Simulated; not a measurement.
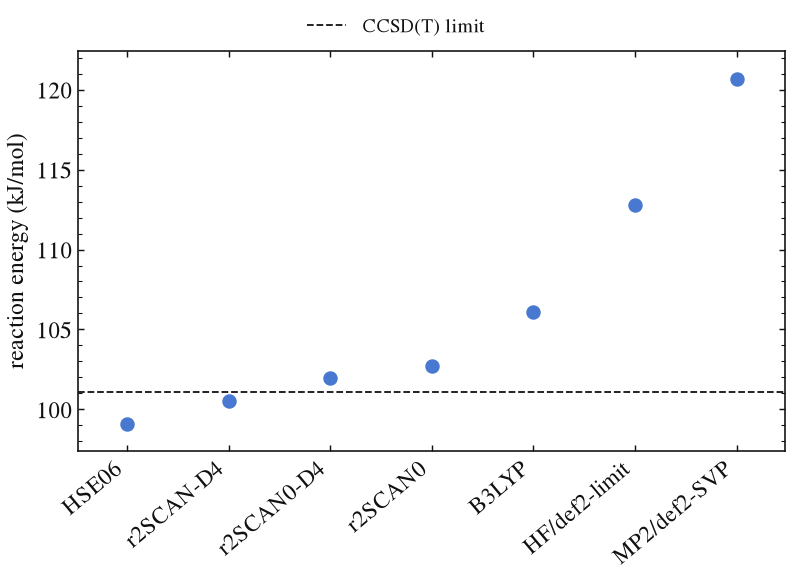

Electronic reaction energy of GaBH₃Cl (Cl[BH][GaH2]) + SiH₄ ([SiH4]) → GaBSiH₆ ([SiH3][BH][GaH2]) + HCl (Cl) (SMILES in brackets) at several levels (functionals in def2-TZVPP unless a basis is named), isolated molecules at PBE0-D4 triple-zeta geometries, minima by their frequencies, no zero-point or thermal terms. The line is frozen-core CCSD(T) at the basis limit (MP2 extrapolated from triple and quadruple zeta, plus CCSD(T) less MP2 in a smaller set). No dispersion term is added to HSE06, r2SCAN0 and B3LYP. The distance of MP2/def2-SVP to the limit includes basis error.

> Which level comes closest to the line (CCSD(T) limit), and which misses most?

Closest r2SCAN-D4 (100.5 kJ/mol), against 101.1 kJ/mol; farthest MP2/def2-SVP (120.7 kJ/mol).

> What range do the values span, the line included?

From 99.1 kJ/mol (HSE06) to 120.7 kJ/mol (MP2/def2-SVP).

Known limits of this run: no scalar relativity up to krypton; outer-core shells are correlated without core-valence functions, which makes the correlated values less sure.
